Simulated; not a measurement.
# C2H4NO: rigid scan of one bond length, by script

How does the energy of C2H4NO change as one bond is stretched? A script is to give a rigid scan of one bond length; the system is C2H4NO. SMILES: C=CN[O].

All numbers are computed with an electronic-structure code, driven from Python. Level of theory: Hartree-Fock/cc-pVDZ.

**1. The structure**

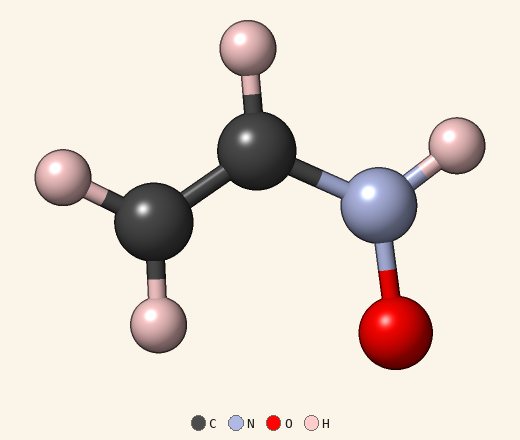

The structure that the script starts from, seen from a chosen angle (carbon dark grey, nitrogen light blue, oxygen red, hydrogen pink).

The script holds or builds the structure itself.

**2. Script**

The input, scan_c2h4no.py:

```python
# -*- coding: utf-8 -*-
"""Stretching a bond of C2H4NO, the rest held rigid."""

import dft as az
import matplotlib.pyplot as plt
import numpy as np

SETTINGS = {
    "basis_set": "cc-pVDZ",
    "xc": "HF",
}

GEOMETRY = """
C     1.16540    0.21610    0.18110
C     0.04200   -0.49810    0.18870
N    -1.19870    0.03880   -0.28030
O    -1.29120    1.30350   -0.75630
H     1.18370    1.23530   -0.18200
H     2.08600   -0.22260    0.54350
H     0.06730   -1.51480    0.56050
H    -2.05450   -0.55830   -0.25530
"""

c2h4no = az.Crystal.molecule()
for line in GEOMETRY.strip().splitlines():
    symbol, *xyz = line.split()
    c2h4no = c2h4no.atom(symbol, [float(v) for v in xyz])

symbols = [site.symbol for site in c2h4no.cartesian_sites]
start = np.array([site.position_ang for site in c2h4no.cartesian_sites])
axis = (start[4] - start[0]) / np.linalg.norm(start[4] - start[0])
moving = [4]
lengths, energies = [0.952, 0.996, 1.039, 1.082, 1.125, 1.169, 1.212, 1.277], []
for length in lengths:
    xyz = start.copy()
    xyz[moving] += (length - np.linalg.norm(start[4] - start[0])) * axis
    point = az.Crystal.molecule()
    for symbol, xyz in zip(symbols, xyz):
        point = point.atom(symbol, xyz.tolist())
    job = (
        point.calculation()
        .basis(gaussian=SETTINGS["basis_set"])
        .functional(SETTINGS["xc"])
        .spin("collinear", total=1)
    )
    rep = job.run().report
    energies.append(rep["free_energy_ev"])
    print(f"r = {length:6.3f} A  E = {energies[-1]:.5f} eV  <S^2> = {abs(rep['mean_field']['state']['spin_squared']):.3f}")

# quartic fit about the minimum
fit = np.polynomial.Polynomial.fit(lengths, np.array(energies) - min(energies), 4).convert()
roots = [r.real for r in fit.deriv().roots() if abs(r.imag) < 1e-9 and fit.deriv(2)(r.real) > 0]
r_e = min(roots, key=lambda r: abs(r - lengths[int(np.argmin(energies))]))
print(f"minimum of the fit at {r_e:.4f} A, force constant {fit.deriv(2)(r_e):.2f} eV/A^2")
plt.figure(figsize=(4.5, 3))
plt.plot(lengths, np.array(energies) - min(energies), "o-")
plt.xlabel("bond length (A)")
plt.ylabel("E - E(min) (eV)")
plt.tight_layout()
plt.savefig("scan.png", dpi=100)
```

**3. The input behind the calls**

The engine receives this input (first run):

```yaml
crystal:
  periodic: [false, false, false]
  atoms:
    - { symbol: C, position_ang: [1.1654, 0.2161, 0.1811] }
    - { symbol: C, position_ang: [0.042, -0.4981, 0.1887] }
    - { symbol: "N", position_ang: [-1.1987, 0.0388, -0.2803] }
    - { symbol: O, position_ang: [-1.2912, 1.3035, -0.7563] }
    - { symbol: H, position_ang: [1.1814997734155184, 1.112760604650079, -0.13834413809698165] }
    - { symbol: H, position_ang: [2.086, -0.2226, 0.5435] }
    - { symbol: H, position_ang: [0.0673, -1.5148, 0.5605] }
    - { symbol: H, position_ang: [-2.0545, -0.5583, -0.2553] }
basis:
  gaussian:
    orbitals: cc-pVDZ
hamiltonian:
  xc: hf
magnetization:
  spin_polarized: true
  initial_magnetization: 1.0
```

**4. Launch**

Run with:

```console
python scan_c2h4no.py
```

Standard output:

```text
r =  0.952 A  E = -5640.03630 eV  <S^2> = 0.894
r =  0.996 A  E = -5640.28620 eV  <S^2> = 0.893
r =  1.039 A  E = -5640.41320 eV  <S^2> = 0.893
r =  1.082 A  E = -5640.44862 eV  <S^2> = 0.893
r =  1.125 A  E = -5640.41180 eV  <S^2> = 0.893
r =  1.169 A  E = -5640.31554 eV  <S^2> = 0.893
r =  1.212 A  E = -5640.17698 eV  <S^2> = 0.894
r =  1.277 A  E = -5639.90591 eV  <S^2> = 0.895
minimum of the fit at 1.0797 A, force constant 39.61 eV/A^2
```

Wall time 12 s (1 thread of Arm Neoverse V2, shared host); peak memory 0.24 GiB.

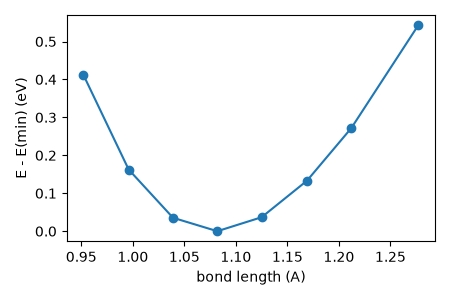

The script's own figure, scan.png.

**5. What changed from run to run**

The engine's inputs for some of the other runs:

Run 2, against run 1:

```diff
@@ -8 +8 @@
-    - { symbol: H, position_ang: [1.1814997734155184, 1.112760604650079, -0.13834413809698165] }
+    - { symbol: H, position_ang: [1.1822438805901854, 1.1542029015036541, -0.15310836296701022] }
```

Run 3, against run 1:

```diff
@@ -8 +8 @@
-    - { symbol: H, position_ang: [1.1814997734155184, 1.112760604650079, -0.13834413809698165] }
+    - { symbol: H, position_ang: [1.1829710762381551, 1.1947033279741934, -0.16753703727181082] }
```

Run 8, against run 1:

```diff
@@ -8 +8 @@
-    - { symbol: H, position_ang: [1.1814997734155184, 1.112760604650079, -0.13834413809698165] }
+    - { symbol: H, position_ang: [1.1869960195920348, 1.4188684791367132, -0.24739807179605622] }
```

Lines on the test bed's own set-up are left out of the output.

A comment line of the script is reworded here; the code is as run.

**6. What each run gave**

From the records of these 8 runs:

| run | distance (Å) | energy from run 4 (eV) | <S²> | SCF cycles | CPU time (s) |
| --- | --- | --- | --- | --- | --- |
| 1 | 0.95 | 0.4123 | 0.89 | 82 | 1.4 |
| 2 | 1.00 | 0.1624 | 0.89 | 82 | 1.4 |
| 3 | 1.04 | 0.0354 | 0.89 | 82 | 1.3 |
| 4 | 1.08 | 0.0000 | 0.89 | 82 | 1.4 |
| 5 | 1.12 | 0.0368 | 0.89 | 82 | 1.3 |
| 6 | 1.17 | 0.1331 | 0.89 | 82 | 1.4 |
| 7 | 1.21 | 0.2716 | 0.89 | 82 | 1.3 |
| 8 | 1.28 | 0.5427 | 0.90 | 95 | 1.5 |

**7. Results**

```
                        quantity     value
bond length at the fit's minimum  1.0797 Å
                   runs compared         8
                 range of energy  0.543 eV
      lowest point, distance (Å)      1.08
```

**Reading.** The lowest point, at 1.08, lies inside the range. The ends stand 0.412 and 0.543 eV above it. The distance scanned is the script's pair 0, 4. Reading the output:
- The rest of the molecule is held rigid at a force-field or estimated start geometry, and the basis set is modest; single-reference methods fail as a bond breaks.
- The species is open-shell (spin multiplicity 2).
